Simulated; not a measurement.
# STM images of Rh(211)

Constant-current images of Rh(211), simulated with PBE, 22 × 10 k-points in the plane, at a sample bias of −0.7 V and +0.7 V. Heights count from the topmost atom.

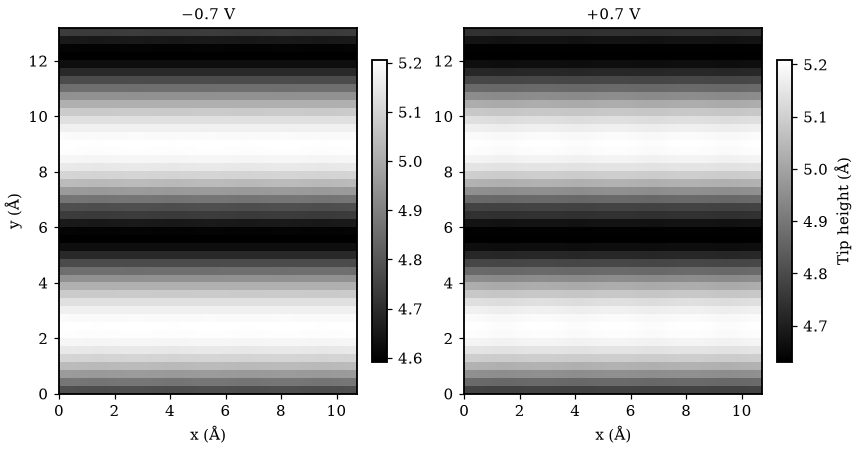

At −0.7 V, where electrons tunnel out of filled states of the sample, the tip stands highest along rows of Rh atoms, the edges of this face's steps, and its height varies by 0.61 Å. At +0.7 V, where electrons tunnel into empty states of the sample, the tip stands highest along rows of Rh atoms, the edges of this face's steps, and its height varies by 0.58 Å. Both polarities show the maximum at the same kind of site. The images rest on the density of states at the tip's centre (Tersoff–Hamann), without a real tip's shape or forces.

Measured cost: 3.9 min on 4 threads of Arm Neoverse V2, shared host (SCF and DOS, PBE, Rh, 12 atoms, k-mesh 22×10×1, cutoff 420 eV).
